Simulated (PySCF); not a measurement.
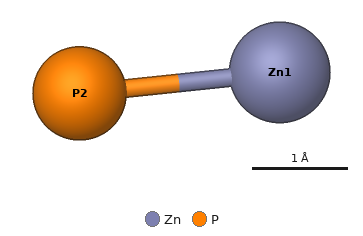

The input geometry (ball-and-stick view, seen at a tilt; atoms are numbered from 1 in the order of the input). Sticks mark near contacts. Bond lengths as drawn: P–Zn 2.14 Å.

**Single-point calculation, with input and output: ZnP**

System: ZnP, multiplicity 4.
Method: UHF/def2-tzv2p, stability (PySCF 2.14.0).

Input file:
```python
from pyscf import gto, scf

mol = gto.M(
    atom='Zn 0 0 0; P 0 0 2.142',
    basis='def2-tzv2p',
    charge=0,
    spin=3,
    verbose=4,
)
mf = scf.UHF(mol)
mf = mf.sfx2c1e()
mf.kernel()
mf.stability(internal=True, external=True)
mf.dip_moment()
print('orbital energies (hartree):', [e[max(0, n-3):n+3].round(4) for e, n in zip(mf.mo_energy, mol.nelec)])
```

Launch command:
```bash
OMP_NUM_THREADS=1 python input.py
```

Log:
```
KeyError: 'Basis set def2-tzv2p does not exist'

During handling of the above exception, another exception occurred:

pyscf.lib.exceptions.BasisNotFoundError: def2-tzv2p
```

Outcome:

| quantity | value |
| --- | --- |
| outcome | refused by the program |
| hardware | 1 CPU thread, shared host |

Some settings of this run were drawn to be unusual or wrong. The program refused the input: “def2-tzv2p”

The PySCF run behind this (2 atoms in its input) lasted 0.74 s of wall time on one thread of Arm Neoverse V1. The machine was shared, so the time is rough.
